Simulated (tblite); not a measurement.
## C3H6F2: geometry relaxation

The run: geometry relaxation of C3H6F2. Method and program: GFN2-xTB geometry optimisation, gas phase (tblite 0.8.0).

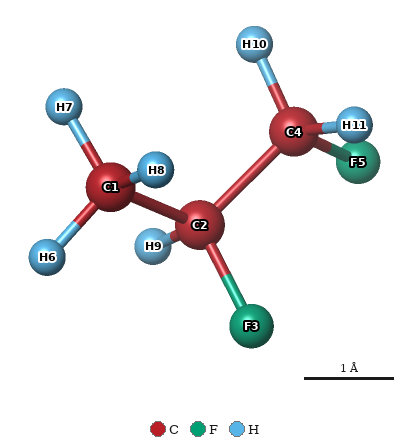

Fig. 1: The input geometry (ball-and-stick view, seen at a tilt; atoms are numbered from 1 in the order of the input). Bond lengths as drawn: C–C 1.52 to 1.53 Å, C–F 1.35 to 1.36 Å and C–H 1.08 to 1.10 Å.

Input
```
{"job": {"xc": "GFN2-xTB", "basis": "xTB", "kind": "relax"}, "charge": 0, "multiplicity": 1}
C      1.284800     0.156700     0.217100
C      0.004900    -0.518600    -0.271300
F      0.104300    -0.651400    -1.614600
C     -1.234100     0.288000     0.070200
F     -2.340700    -0.468400    -0.185900
H      2.148600    -0.425400    -0.079700
H      1.282000     0.275600     1.302400
H      1.387800     1.153500    -0.235200
H     -0.060700    -1.537000     0.152300
H     -1.272200     0.540700     1.144500
H     -1.299200     1.189200    -0.525600
```

The first line tells a small driver script what to run in tblite; the rest is the geometry in Å.

Machine: 1 CPU thread, shared host.

Run as:
```bash
OMP_NUM_THREADS=1 python <driver script> task.json out
```

Output
```
step      E/eV     max force
  0    -515.51770    1.136
  1    -515.54500    0.285
  2    -515.54789    0.109
  3    -515.54910    0.073
  4    -515.54983    0.080
  5    -515.55036    0.058
  6    -515.55069    0.045
  7    -515.55106    0.055
  8    -515.55146    0.055
  9    -515.55185    0.057
 10    -515.55218    0.063
 11    -515.55256    0.073
 12    -515.55310    0.071
 13    -515.55383    0.075
 14    -515.55453    0.073
 15    -515.55504    0.053
 16    -515.55537    0.056
 17    -515.55567    0.049
 18    -515.55598    0.045
 19    -515.55624    0.043
 20    -515.55646    0.040
 21    -515.55646    0.040
 22    -515.55657    0.034
 23    -515.55696    0.039
 24    -515.55708    0.041
 25    -515.55738    0.037
 26    -515.55760    0.036
 27    -515.55793    0.047
 28    -515.55824    0.057
 29    -515.55854    0.045
 30    -515.55877    0.034
 31    -515.55896    0.033
 32    -515.55911    0.033
 33    -515.55924    0.033
 34    -515.55936    0.032
 35    -515.55947    0.035
 36    -515.55959    0.035
 37    -515.55971    0.032
 38    -515.55984    0.029
 39    -515.56003    0.045
 40    -515.56030    0.058
 41    -515.56066    0.053
 42    -515.56110    0.069
 43    -515.56153    0.064
 44    -515.56189    0.046
 45    -515.56217    0.041
 46    -515.56243    0.045
 47    -515.56267    0.048
 48    -515.56289    0.045
 49    -515.56307    0.034
 50    -515.56322    0.028
 51    -515.56331    0.029
 52    -515.56336    0.022
 53    -515.56339    0.015
 54    -515.56341    0.012
 55    -515.56342    0.008
 56    -515.56343    0.006
 57    -515.56343    0.005
 58    -515.56344    0.005
 59    -515.56344    0.004
```

Trajectory as extended XYZ (Å, eV, eV/Å), 12 frames, from step=0 to step=59
```
11
Properties=species:S:1:pos:R:3:forces:R:3 step=0 energy=-515.51770
C     1.2848    0.1567    0.2171   -0.0070   0.5600   0.1590
C     0.0049   -0.5186   -0.2713    0.6710   0.0190   0.9160
F     0.1043   -0.6514   -1.6146   -0.0690  -0.1550  -0.8650
C    -1.2341    0.2880    0.0702   -0.0920  -0.2030   0.5610
F    -2.3407   -0.4684   -0.1859   -0.3350  -0.0230  -0.0310
H     2.1486   -0.4254   -0.0797    0.0430  -0.1240   0.0010
H     1.2820    0.2756    1.3024   -0.0300  -0.1080  -0.1880
H     1.3878    1.1535   -0.2352   -0.1150  -0.3040   0.1060
H    -0.0607   -1.5370    0.1523   -0.1530   0.1530  -0.1290
H    -1.2722    0.5407    1.1445    0.1170  -0.0790  -0.2530
H    -1.2992    1.1892   -0.5256   -0.0290   0.2630  -0.2760
11
Properties=species:S:1:pos:R:3:forces:R:3 step=5 energy=-515.55036
C     1.2937    0.1694    0.2230   -0.0550  -0.0150  -0.0120
C     0.0237   -0.5138   -0.2583   -0.0550  -0.0190  -0.0060
F     0.0994   -0.6578   -1.6303    0.0190   0.0060  -0.0150
C    -1.2361    0.2817    0.0766    0.0030   0.0110   0.0050
F    -2.3565   -0.4641   -0.1819    0.0100   0.0250   0.0400
H     2.1509   -0.4284   -0.0750    0.0270   0.0250   0.0240
H     1.2825    0.2706    1.3037    0.0110  -0.0040  -0.0050
H     1.3797    1.1522   -0.2344    0.0030   0.0080   0.0270
H    -0.0680   -1.5306    0.1446    0.0040  -0.0090  -0.0060
H    -1.2640    0.5365    1.1411    0.0390  -0.0110  -0.0200
H    -1.2998    1.1869   -0.5351   -0.0070  -0.0160  -0.0310
11
Properties=species:S:1:pos:R:3:forces:R:3 step=10 energy=-515.55218
C     1.2878    0.1681    0.2237    0.0210   0.0030   0.0170
C     0.0201   -0.5174   -0.2639    0.0270  -0.0070  -0.0120
F     0.1025   -0.6581   -1.6361    0.0070   0.0000   0.0070
C    -1.2353    0.2823    0.0735    0.0110  -0.0110  -0.0090
F    -2.3641   -0.4561   -0.1646    0.0020  -0.0220   0.0210
H     2.1554   -0.4191   -0.0656   -0.0110  -0.0110  -0.0370
H     1.2827    0.2665    1.3042   -0.0550  -0.0080   0.0300
H     1.3747    1.1546   -0.2251   -0.0190   0.0060  -0.0020
H    -0.0710   -1.5341    0.1389    0.0000  -0.0120  -0.0170
H    -1.2453    0.5360    1.1378    0.0140   0.0570  -0.0130
H    -1.3021    1.1800   -0.5488    0.0020   0.0050   0.0160
11
Properties=species:S:1:pos:R:3:forces:R:3 step=16 energy=-515.55537
C     1.2797    0.1648    0.2315    0.0010   0.0000  -0.0100
C     0.0216   -0.5263   -0.2754    0.0200   0.0180   0.0030
F     0.1160   -0.6573   -1.6471   -0.0070   0.0140  -0.0060
C    -1.2270    0.2811    0.0675    0.0020   0.0170   0.0080
F    -2.3673   -0.4540   -0.1172    0.0190  -0.0260   0.0080
H     2.1567   -0.4054   -0.0659   -0.0280   0.0020   0.0300
H     1.2529    0.2503    1.3143    0.0240  -0.0360  -0.0350
H     1.3540    1.1594   -0.2039   -0.0090  -0.0140   0.0150
H    -0.0733   -1.5470    0.1170    0.0040   0.0150   0.0010
H    -1.2026    0.5696    1.1219   -0.0220   0.0190   0.0310
H    -1.3053    1.1674   -0.5687   -0.0040  -0.0090  -0.0440
11
Properties=species:S:1:pos:R:3:forces:R:3 step=21 energy=-515.55646
C     1.2764    0.1634    0.2324    0.0150  -0.0030   0.0130
C     0.0226   -0.5252   -0.2792   -0.0100  -0.0060   0.0010
F     0.1189   -0.6530   -1.6514   -0.0230   0.0300  -0.0020
C    -1.2235    0.2843    0.0678   -0.0110  -0.0070  -0.0150
F    -2.3614   -0.4591   -0.0969   -0.0070  -0.0130   0.0100
H     2.1545   -0.4033   -0.0615    0.0290  -0.0100  -0.0250
H     1.2468    0.2353    1.3143    0.0180   0.0010   0.0340
H     1.3444    1.1612   -0.1940    0.0280   0.0130   0.0080
H    -0.0728   -1.5468    0.1082   -0.0070  -0.0080   0.0170
H    -1.1928    0.5877    1.1196   -0.0110   0.0110  -0.0330
H    -1.3078    1.1582   -0.5853   -0.0200  -0.0050  -0.0080
11
Properties=species:S:1:pos:R:3:forces:R:3 step=26 energy=-515.55760
C     1.2814    0.1613    0.2356   -0.0160  -0.0020  -0.0130
C     0.0229   -0.5233   -0.2768   -0.0270   0.0170  -0.0070
F     0.1125   -0.6436   -1.6502    0.0300  -0.0130   0.0050
C    -1.2276    0.2829    0.0642   -0.0020   0.0190   0.0200
F    -2.3636   -0.4660   -0.0940    0.0290  -0.0080   0.0030
H     2.1583   -0.4042   -0.0672   -0.0060  -0.0220   0.0060
H     1.2565    0.2326    1.3185    0.0130  -0.0270  -0.0020
H     1.3548    1.1603   -0.1871   -0.0040   0.0200   0.0010
H    -0.0748   -1.5459    0.1111    0.0080   0.0210  -0.0190
H    -1.1979    0.5943    1.1120   -0.0140   0.0200   0.0270
H    -1.3169    1.1541   -0.5922   -0.0110  -0.0250  -0.0220
11
Properties=species:S:1:pos:R:3:forces:R:3 step=32 energy=-515.55911
C     1.2871    0.1601    0.2379   -0.0050  -0.0090   0.0030
C     0.0219   -0.5132   -0.2742    0.0180   0.0000   0.0040
F     0.1148   -0.6330   -1.6481    0.0090   0.0080   0.0080
C    -1.2336    0.2871    0.0644    0.0100  -0.0090  -0.0160
F    -2.3573   -0.4825   -0.0841   -0.0010  -0.0080   0.0230
H     2.1559   -0.4143   -0.0754   -0.0210   0.0180  -0.0080
H     1.2746    0.2152    1.3225   -0.0160  -0.0020  -0.0170
H     1.3675    1.1639   -0.1745   -0.0070  -0.0250   0.0200
H    -0.0764   -1.5370    0.1089    0.0000   0.0050   0.0020
H    -1.2118    0.6154    1.1083    0.0170   0.0100  -0.0270
H    -1.3371    1.1411   -0.6117   -0.0030   0.0120   0.0070
11
Properties=species:S:1:pos:R:3:forces:R:3 step=37 energy=-515.55971
C     1.2872    0.1574    0.2404    0.0050   0.0080   0.0060
C     0.0226   -0.5095   -0.2743   -0.0040  -0.0080  -0.0120
F     0.1216   -0.6267   -1.6476   -0.0040  -0.0080  -0.0200
C    -1.2346    0.2881    0.0605   -0.0060   0.0050   0.0060
F    -2.3528   -0.4926   -0.0704   -0.0120   0.0110   0.0050
H     2.1514   -0.4166   -0.0829    0.0180   0.0040   0.0070
H     1.2764    0.2046    1.3243   -0.0020  -0.0080   0.0210
H     1.3694    1.1631   -0.1638   -0.0060   0.0210   0.0010
H    -0.0772   -1.5329    0.1085   -0.0100  -0.0150  -0.0060
H    -1.2106    0.6300    1.0991    0.0270   0.0050   0.0160
H    -1.3479    1.1376   -0.6198   -0.0070  -0.0150  -0.0230
11
Properties=species:S:1:pos:R:3:forces:R:3 step=42 energy=-515.56110
C     1.2847    0.1541    0.2477   -0.0020   0.0000  -0.0090
C     0.0220   -0.5085   -0.2828    0.0180   0.0080   0.0190
F     0.1348   -0.6212   -1.6562   -0.0340   0.0010   0.0340
C    -1.2350    0.2916    0.0542    0.0320  -0.0120  -0.0150
F    -2.3508   -0.5001   -0.0321    0.0160   0.0370   0.0410
H     2.1516   -0.4093   -0.0895   -0.0040   0.0150   0.0320
H     1.2719    0.1782    1.3338    0.0070  -0.0130  -0.0360
H     1.3632    1.1691   -0.1357   -0.0120  -0.0080   0.0140
H    -0.0848   -1.5327    0.0990    0.0050   0.0110  -0.0380
H    -1.1805    0.6616    1.0841   -0.0420  -0.0150  -0.0530
H    -1.3717    1.1199   -0.6486    0.0150  -0.0240   0.0120
11
Properties=species:S:1:pos:R:3:forces:R:3 step=48 energy=-515.56289
C     1.2834    0.1464    0.2588    0.0150   0.0010   0.0090
C     0.0228   -0.5024   -0.2921    0.0300  -0.0130   0.0010
F     0.1453   -0.6029   -1.6650   -0.0150   0.0160  -0.0180
C    -1.2345    0.2966    0.0413    0.0080  -0.0100   0.0170
F    -2.3399   -0.5129    0.0495   -0.0200  -0.0050  -0.0130
H     2.1547   -0.3978   -0.0970   -0.0060   0.0070  -0.0110
H     1.2754    0.1234    1.3440   -0.0180   0.0000   0.0090
H     1.3559    1.1778   -0.0786   -0.0090  -0.0110  -0.0100
H    -0.0923   -1.5303    0.0734    0.0100  -0.0200   0.0020
H    -1.1553    0.7265    1.0431   -0.0060   0.0390   0.0220
H    -1.4101    1.0783   -0.7034    0.0110  -0.0040  -0.0090
11
Properties=species:S:1:pos:R:3:forces:R:3 step=53 energy=-515.56339
C     1.2832    0.1451    0.2597   -0.0030   0.0020   0.0010
C     0.0243   -0.5057   -0.2923   -0.0110   0.0030   0.0070
F     0.1411   -0.5992   -1.6668    0.0020   0.0080   0.0110
C    -1.2324    0.2955    0.0438   -0.0120   0.0050   0.0010
F    -2.3411   -0.5106    0.0536    0.0140   0.0060  -0.0010
H     2.1571   -0.3941   -0.0966   -0.0020  -0.0040  -0.0020
H     1.2708    0.1212    1.3450    0.0010   0.0000   0.0000
H     1.3510    1.1767   -0.0777   -0.0030   0.0000  -0.0040
H    -0.0882   -1.5356    0.0694    0.0030  -0.0030  -0.0040
H    -1.1557    0.7359    1.0426    0.0070  -0.0080  -0.0100
H    -1.4047    1.0734   -0.7066    0.0040  -0.0090   0.0000
11
Properties=species:S:1:pos:R:3:forces:R:3 step=59 energy=-515.56344
C     1.2827    0.1442    0.2615   -0.0010  -0.0020  -0.0010
C     0.0240   -0.5051   -0.2924   -0.0020   0.0000   0.0000
F     0.1427   -0.5947   -1.6670    0.0030   0.0000   0.0020
C    -1.2326    0.2961    0.0427    0.0010  -0.0010   0.0000
F    -2.3392   -0.5118    0.0625   -0.0030  -0.0010   0.0010
H     2.1560   -0.3935   -0.0983    0.0020  -0.0020   0.0000
H     1.2713    0.1155    1.3467    0.0010   0.0020   0.0010
H     1.3492    1.1771   -0.0722    0.0000   0.0000  -0.0010
H    -0.0885   -1.5361    0.0663    0.0000   0.0020  -0.0030
H    -1.1519    0.7436    1.0376    0.0000   0.0010   0.0020
H    -1.4082    1.0673   -0.7134    0.0000   0.0010  -0.0010
```

Results in brief

```json
{"quantity": "outcome", "value": "converged"}
{"quantity": "total energy", "value": "−515.5634 eV"}
{"quantity": "peak memory", "value": "0.18 GiB"}
```

The GFN2-xTB geometry optimisation behind this (11 atoms in its input) took 0.22 s (wall time) on one thread of Arm Neoverse V1. The machine was shared, so the time is rough.
